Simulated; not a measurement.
## Ba2C (built on the sites of a database entry of Be2C), mode at q = (0, -0.5, -0.5) of 30.0i cm⁻¹, pattern of space group no. 137: energy from the parent against largest atomic shift, fitted and tested on a withheld row

System: Ba2C (built on the sites of a database entry of Be2C), mode at q = (0, -0.5, -0.5) of 30.0i cm⁻¹, pattern of space group no. 137, 4 Ba and 2 C in the cell. Cell as run: a = 4.802, b = 4.802, c = 6.792 Å, angles 90.0, 90.0, 90.0°, 6 atoms. From the study “Ba2C (built on the sites of a database entry of Be2C): a soft mode frozen in”.

Method: DFT LDA, scalar-relativistic, plane waves, PAW. Settings shared by all rows: cutoff 420 eV, Methfessel-Paxton occupations, smearing width 0.15 eV. Each path keeps the symmetry of its pattern, so a lower phase may lie along a pattern not tried. Spin-orbit coupling is left out, which can matter for the heavy elements here. A phonon run warned that its eigensolver left some bands unconverged in a pass. The starting cell was built on a prototype and not taken from a measurement, so the phase need not exist.

Computed values, one withheld:

```csv
largest atomic shift (Å),energy from the parent (meV/atom)
0,0.00
0.04,-0.23
0.08,?
0.14,-2.20
0.22,-3.27
0.32,-0.01
0.45,19.45
```

Q: Choose a law, fit it, and give the withheld energy from the parent (largest atomic shift = 0.08 Å).

**Law.** Measured from the parent, where it is zero, the energy is expanded in even powers of the amplitude, as for a mode whose two signs are alike. In symbols, E = c2 u² + c4 u⁴ + c6 u⁶, with energy from the parent in meV/atom.

**Fit.** Least squares on 5 rows gives c2 = -139.52, c4 = 1566.3 and c6 = -1990.18.

```csv
largest atomic shift (Å),computed,fit,computed − fit
0.04,-0.23,-0.219,-0.011
0.14,-2.20,-2.148,-0.052
0.22,-3.27,-3.309,0.039
0.32,-0.01,0.000,-0.010
0.45,19.45,19.449,0.001
```

The quadratic term is negative, so the parent is unstable along this mode; the fit's minimum lies at u = 0.222 Å, 3.31 meV/atom down.

**Prediction.** At largest atomic shift = 0.08 Å the law predicts -0.829 meV/atom. The computed value is -0.86 meV/atom, 0.031 below the prediction. The row lies between fitted rows, so this is an interpolation. The miss is about equal to the rms residual of the fit, 0.030.

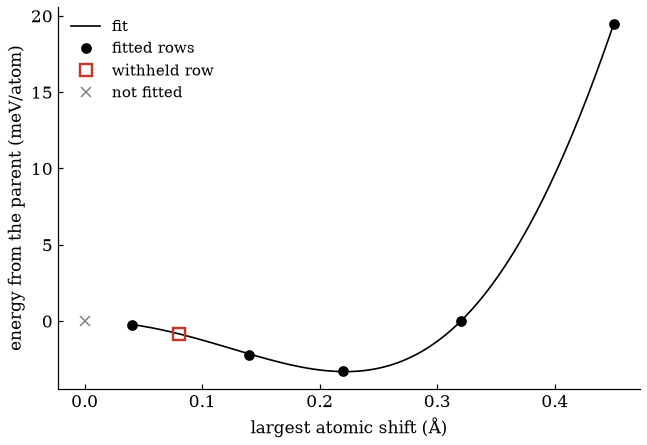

The rows, the fitted law and the withheld row.

Wall times in the study that this comes from, which may hold more runs than are used here (LDA, Ba2C, cutoff 420 eV), all on 4 threads of Arm Neoverse V1, shared host:

| run | atoms | k-mesh | q-mesh | runs | wall time |
| --- | --- | --- | --- | --- | --- |
| SCF | 3 | 4×4×4 | – | 1 | 0.56 s |
| cell relaxation | 3 | 8×8×8 | – | 1 | 9.3 s |
| cell relaxation | 3 | 10×10×10 | – | 3 | 3.6 to 6.2 s each |
| DFPT phonons | 3 | 10×10×10 | – | 1 | 18 s |
| DFPT phonons | 3 | 10×10×10 | 2×2×2 | 1 | 86 s |
| SCF | 6 | 6×6×6 | – | 7 | 5.2 to 6.3 s each |

[Logs are printed without paths, hosts, clocks, repeated set-up lines and the standing remarks that a program may print on its own settings, such as how far it seeks lower states.]

[Hosts, paths, dates, database ids (printed as entryN), source tags and the programs' standing remarks are cut or masked in the printed files.]
